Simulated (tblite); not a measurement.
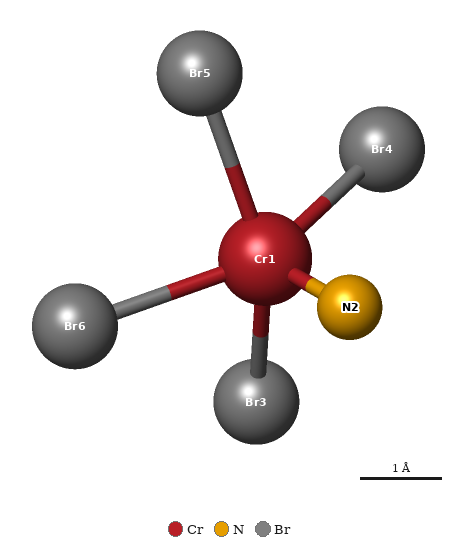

Fig. 1: The structure (ball-and-stick view, seen at a tilt; atoms are numbered from 1 in the order of the input). Sticks mark near contacts. Bond lengths as drawn: Br–Cr 2.58 Å and Cr–N 1.68 Å.

## Property calculation, with input and output: CrNBr4 (charge −2)

The run: property calculation of CrNBr4, charge −2, multiplicity 2. Method and program: IPEA1-xTB, R-SCC (tblite 0.8.0).

The geometry comes from this level: GFN2-xTB.

Input file (script.py)
```python
import json
import numpy as np
from tblite.interface import Calculator

symbols = ["Cr", "N", "Br", "Br", "Br", "Br"]
numbers = np.array([24, 7, 35, 35, 35, 35])
positions = np.array([  # bohr
    [0.000132, -0.000529, 0.392893],
    [0.001096, -0.012699, 3.559583],
    [4.666565, 0.028025, -0.997568],
    [-0.024302, 4.675371, -0.965026],
    [-4.665658, -0.020617, -0.997095],
    [0.022166, -4.669551, -0.992805],
])

def energy(solvent=None):
    calc = Calculator("IPEA1-xTB", numbers, positions, charge=-2, uhf=1)
    calc.set("verbosity", 0)
    if solvent:
        calc.add("gbsa-solvation", solvent)
    return calc.singlepoint()

res = energy()
solvents = ["water", "dmso", "acetone", "benzene", "thf", "chcl3", "ether", "toluene"]
runs = [energy(s) for s in solvents]
print(f"gas phase: E = {res.get('energy'):.8f} Eh, dipole {np.linalg.norm(res.get('dipole')) * 2.541746:.3f} D")
print("solvent          dG(solv)/kJ/mol   dipole/D")
for s, x in zip(solvents, runs):
    print(f"{s:<14} {(x.get('energy') - res.get('energy')) * 2625.4996:12.4f} {np.linalg.norm(x.get('dipole')) * 2.541746:12.3f}")
out = {k: np.asarray(res.get(k)).tolist() for k in ("energy", "gradient", "charges", "dipole", "orbital-energies", "orbital-occupations")}
out.update(symbols=symbols, positions=(positions * 0.529177210903).tolist(), state_energies=[float(x.get("energy")) for x in runs], state_dipoles=[float(np.linalg.norm(x.get("dipole"))) for x in runs])
json.dump(out, open("results.json", "w"))
```

Launch command:
```bash
python script.py
```

Output
```
gas phase: E = -21.98332753 Eh, dipole 3.251 D
solvent          dG(solv)/kJ/mol   dipole/D
water             -735.6163        3.783
dmso              -765.0874        3.969
acetone           -727.2604        4.203
benzene           -688.4819        4.073
thf               -711.2511        4.089
chcl3             -674.2429        3.885
ether             -695.5634        4.115
toluene           -688.4819        4.073
```

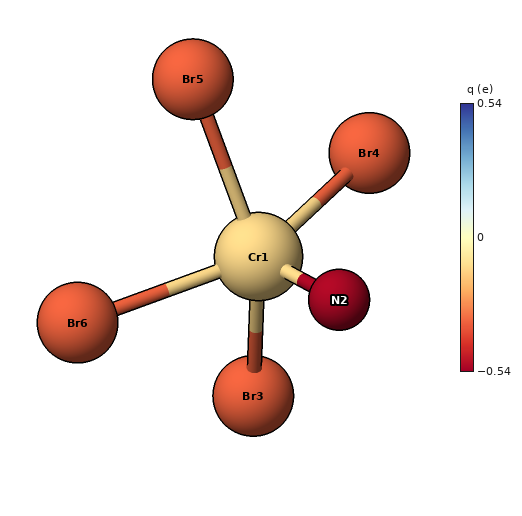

Fig. 2: Mulliken charges, as the colour of each atom (ball-and-stick view, seen at a tilt; atoms are numbered from 1 in the order of the input). By element: Cr −0.12, N −0.52 and Br −0.34 e.

Key numbers

```tsv
quantity	value
outcome	converged
total energy	−21.983328 hartree
basis functions	50
largest force	4.381 eV/Å
hardware	1 thread of Intel Xeon @ 2.50GHz (Skylake/Cascade Lake), 160 GiB of memory available, shared host
peak memory	0.068 GiB
```

Time and hardware: the tblite run behind this (6 atoms in its input) took 0.49 s on one thread of Intel Xeon Platinum 8259CL (Skylake/Cascade Lake). The machine was shared, so the time is rough.
